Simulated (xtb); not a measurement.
Run report: CH$_{5}$GaO, geometry relaxation (part 1 of 3)

The run: geometry relaxation of CH$_{5}$GaO, SMILES [CH3][GaH][OH]. Method and program: GFN1-xTB (xtb 6.7.1 later snapshot).

The geometry comes from this level: GFN2-xTB.

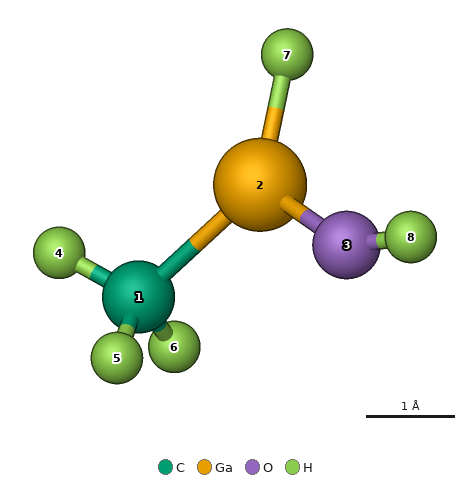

**Figure 1.** The structure as given in the input (ball-and-stick view, seen at a tilt; atoms are numbered from 1 in the order of the input). Sticks mark near contacts. Bond lengths as drawn: C–Ga 2.02 Å, C–H 1.09 Å, Ga–H 1.57 Å, Ga–O 1.72 Å and H–O 0.95 Å.

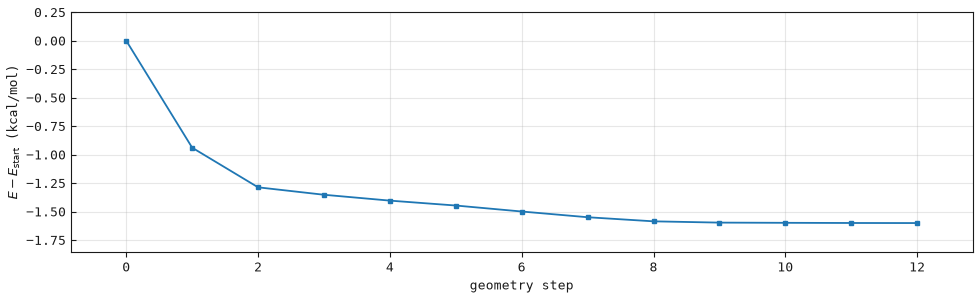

**Figure 2.** Progress of the relaxation, step by step (steps are counted from 0).

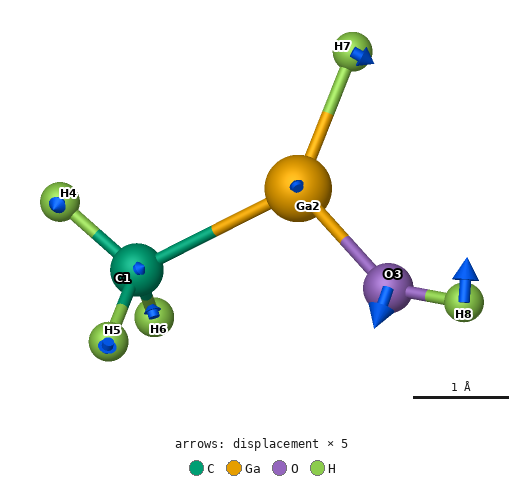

**Figure 3.** The starting structure with the displacements as blue arrows, magnified 5 times (ball-and-stick view, seen at a tilt). The two geometries are laid on each other by the best rigid fit. The atom that moves furthest after the best rigid fit is H8 (0.096 Å). Largest moves by element: H 0.096 Å, O 0.094 Å, Ga 0.025 Å, C 0.023 Å. Distances before and after: Ga2–O3 1.716 → 1.792 Å, C1–Ga2 2.020 → 1.993 Å, Ga2–H7 1.565 → 1.547 Å, C1–H4 1.090 → 1.094 Å. Among the angles that change: Ga2–O3–H8 148.7° → 134.8°, C1–Ga2–O3 113.3° → 109.9°, Ga2–C1–H5 107.3° → 110.7°. After 12 geometry steps the energy has fallen by 1.60 kcal/mol. (Atoms are counted from 1 in the order of the input.)

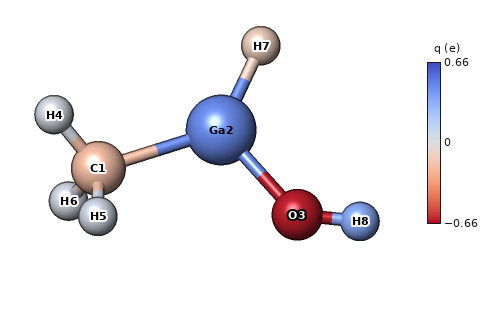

**Figure 4.** Mulliken charges, as the colour of each atom (ball-and-stick view, seen at a tilt; atoms are numbered from 1 in the order of the input). By element: C −0.18, Ga +0.45, O −0.63 and H −0.11 to +0.34 e.

The input that produced these results follows, with the program's output.

### Input (geom.xyz)
```
8
start
C     -0.79544     0.94374    -0.41896
Ga     0.78123    -0.25811    -0.02921
O      0.38653    -1.58697     0.98174
H     -0.50680     1.98280    -0.57617
H     -1.47404     0.87631     0.43332
H     -1.32468     0.59728    -1.30814
H      2.27149    -0.16739    -0.49910
H      0.66171    -2.38764     1.41653
```

Launch command:
```bash
xtb --opt tight --gfn 1 -- geom.xyz > geom.out
```

### Log
```
* xtb version 6.7.1
   ID    Z sym.   atoms
    1    6 C      1
    2   31 Ga     2
    3    8 O      3
    4    1 H      4-8

           -------------------------------------------------
          |                Calculation Setup                |
           -------------------------------------------------

          program call               : xtb --opt tight --gfn 1 -- geom.xyz
          coordinate file            : geom.xyz
          omp threads                :                     1

           -------------------------------------------------
          |                 G F N 1 - x T B                 |
           -------------------------------------------------

      * Hamiltonian:
        H0-scaling (s, p, d)           1.850000    2.250000    2.000000
        zeta-weighting                 0.000000
      * Dispersion:
        s8                             2.400000
        a1                             0.630000
        a2                             5.000000
        s9                             0.000000
      * Repulsion:
        kExp                           1.500000
        rExp                           1.000000
      * Coulomb:
        alpha                          2.000000
        third order                    atomic
        anisotropic                    false
      * Halogen bond correction:
        rad-scale                      1.300000
        damping                        0.440000

          ...................................................
          :                      SETUP                      :
          :.................................................:
          :  # basis functions                  28          :
          :  # atomic orbitals                  27          :
          :  # shells                           17          :
          :  # electrons                        18          :
          :  # halogen bonds                     0          :
          :  max. iterations                   250          :
          :  Hamiltonian                  GFN1-xTB          :
          :  restarted?                      false          :
          :  GBSA solvation                  false          :
          :  PC potential                    false          :
          :  electronic temp.          300.0000000     K    :
          :  accuracy                    1.0000000          :
          :  -> integral cutoff          0.2500000E+02      :
          :  -> integral neglect         0.1000000E-07      :
          :  -> SCF convergence          0.1000000E-05 Eh   :
          :  -> wf. convergence          0.2000000E-04 e    :
          :  Broyden damping             0.4000000          :
          :  net charge                          0          :
          :  unpaired electrons                  0          :
          ...................................................

 iter      E             dE          RMSdq      gap      omega  full diag
   1    -10.9293994 -0.109294E+02  0.656E+00    6.56       0.0  T
   2    -10.9356251 -0.622574E-02  0.400E+00    6.55       1.0  T
   3    -10.9358301 -0.204972E-03  0.279E-01    6.48       1.0  T
   4    -10.9360744 -0.244327E-03  0.790E-02    6.51       1.0  T
   5    -10.9360841 -0.966004E-05  0.198E-02    6.52       1.8  T
   6    -10.9360848 -0.659903E-06  0.183E-03    6.52      19.3  T
   7    -10.9360848 -0.165752E-07  0.327E-04    6.52     108.0  T
   8    -10.9360848 -0.272369E-09  0.117E-04    6.52     302.2  T
   9    -10.9360848 -0.399130E-10  0.186E-05    6.52    1905.6  T

   *** convergence criteria satisfied after 9 iterations ***

         #    Occupation            Energy/Eh            Energy/eV
      -------------------------------------------------------------
         1        2.0000           -0.7283611             -19.8197
       ...           ...                  ...                  ...
         3        2.0000           -0.5876186             -15.9899
         4        2.0000           -0.5191410             -14.1265
         5        2.0000           -0.5040031             -13.7146
         6        2.0000           -0.4993106             -13.5869
         7        2.0000           -0.4865493             -13.2397
         8        2.0000           -0.4699321             -12.7875
         9        2.0000           -0.4154546             -11.3051 (HOMO)
        10                         -0.1760228              -4.7898 (LUMO)
        11                         -0.1461403              -3.9767
        12                         -0.1133013              -3.0831
        13                         -0.1051945              -2.8625
        14                         -0.0994280              -2.7056
       ...                                ...                  ...
        27                          0.9169829              24.9524
      -------------------------------------------------------------
                  HL-Gap            0.2394319 Eh            6.5153 eV
             Fermi-level           -0.2957387 Eh           -8.0475 eV

 SCC (total)                   0 d,  0 h,  0 min,  0.004 sec
 SCC setup                      ...        0 min,  0.000 sec (  1.443%)
 Dispersion                     ...        0 min,  0.000 sec (  0.643%)
 classical contributions        ...        0 min,  0.000 sec (  0.120%)
 integral evaluation            ...        0 min,  0.001 sec ( 23.400%)
 iterations                     ...        0 min,  0.001 sec ( 33.161%)
 molecular gradient             ...        0 min,  0.001 sec ( 38.139%)
 printout                       ...        0 min,  0.000 sec (  2.537%)

         :::::::::::::::::::::::::::::::::::::::::::::::::::::
         ::                     SUMMARY                     ::
         :::::::::::::::::::::::::::::::::::::::::::::::::::::
         :: total energy             -10.844803312178 Eh    ::
         :: gradient norm              0.041153267473 Eh/a0 ::
         :: HOMO-LUMO gap              6.515272770641 eV    ::
         ::.................................................::
         :: SCC energy               -10.936084783513 Eh    ::
         :: -> electrostatic           0.054001762785 Eh    ::
         :: repulsion energy           0.092836620635 Eh    ::
         :: dispersion energy         -0.001555149300 Eh    ::
         :: halogen bond corr.         0.000000000000 Eh    ::
         :: add. restraining           0.000000000000 Eh    ::
         :: total charge              -0.000000000000 e     ::
         :::::::::::::::::::::::::::::::::::::::::::::::::::::

      -----------------------------------------------------------
     |                   =====================                   |
     |                        A N C O P T                        |
     |                   =====================                   |
     |               Approximate Normal Coordinate               |
     |                Rational Function Optimizer                |
      -----------------------------------------------------------

          ...................................................
          :                      SETUP                      :
          :.................................................:
          :   optimization level             tight          :
          :   max. optcycles                   200          :
          :   ANC micro-cycles                  20          :
          :   degrees of freedom                18          :
          :.................................................:
          :   RF solver                   davidson          :
          :   write xtbopt.log                true          :
          :   linear?                        false          :
          :   energy convergence         0.1000000E-05 Eh   :
          :   grad. convergence          0.8000000E-03 Eh/α :
          :   maximum RF displ.          1.0000000          :
          :   Hlow (freq-cutoff)         0.1000000E-01      :
          :   Hmax (freq-cutoff)         5.0000000          :
          :   S6 in model hess.         20.0000000          :
          ...................................................

generating ANC from exact Hessian ...
Using Lindh-Hessian (1995)
 Shifting diagonal of input Hessian by    1.0082162122795994E-002
 Lowest  eigenvalues of input Hessian
    0.010000    0.000000    0.000000    0.000000    0.000000    0.000000
    0.000000    0.012602    0.015011    0.016565    0.024232    0.033091
    0.036378    0.066364    0.126412    0.127489    0.198644    0.262254
 Highest eigenvalues
    0.424568    0.741243    0.769015    1.061829    1.080935    1.705461

........................................................................
.............................. CYCLE    1 ..............................
........................................................................

 iter      E             dE          RMSdq      gap      omega  full diag
   1    -10.9360848 -0.109361E+02  0.173E-06    6.52       0.0  T
   2    -10.9360848 -0.106581E-13  0.490E-07    6.52   72139.8  T
   3    -10.9360848 -0.177636E-14  0.130E-07    6.52  100000.0  T
     SCC iter.                  ...        0 min,  0.000 sec
     gradient                   ...        0 min,  0.001 sec
 * total energy  :   -10.8448033 Eh     change       -0.6341594E-12 Eh
   gradient norm :     0.0411533 Eh/α   predicted     0.0000000E+00 (-100.00%)
   displ. norm   :     0.1033000 α      lambda       -0.2122400E-02
   maximum displ.:     0.0580858 α      in ANC's #6, #8, #15, ...

........................................................................
.............................. CYCLE    2 ..............................
........................................................................

 iter      E             dE          RMSdq      gap      omega  full diag
   1    -10.9357046 -0.109357E+02  0.588E-02    6.63       0.0  T
   2    -10.9357294 -0.248212E-04  0.207E-02    6.63       1.7  T
   3    -10.9357301 -0.705148E-06  0.847E-03    6.63       4.2  T
   4    -10.9357301 -0.305252E-07  0.346E-03    6.63      10.2  T
   5    -10.9357301 -0.277794E-08  0.522E-04    6.63      67.7  T
   6    -10.9357301 -0.577778E-09  0.157E-04    6.63     225.3  T
   7    -10.9357301 -0.431370E-10  0.128E-05    6.63    2770.2  T
     SCC iter.                  ...        0 min,  0.001 sec
     gradient                   ...        0 min,  0.001 sec
 * total energy  :   -10.8462992 Eh     change       -0.1495841E-02 Eh
   gradient norm :     0.0226745 Eh/α   predicted    -0.1072523E-02 ( -28.30%)
   displ. norm   :     0.0941787 α      lambda       -0.1043946E-02
   maximum displ.:     0.0456049 α      in ANC's #2, #4, #15, ...

........................................................................
.............................. CYCLE    3 ..............................
........................................................................
```

Timing: the xtb run behind this (8 atoms in its input) needed 0.06 s of wall time on one thread of Arm Neoverse V2. The host was shared with other jobs.
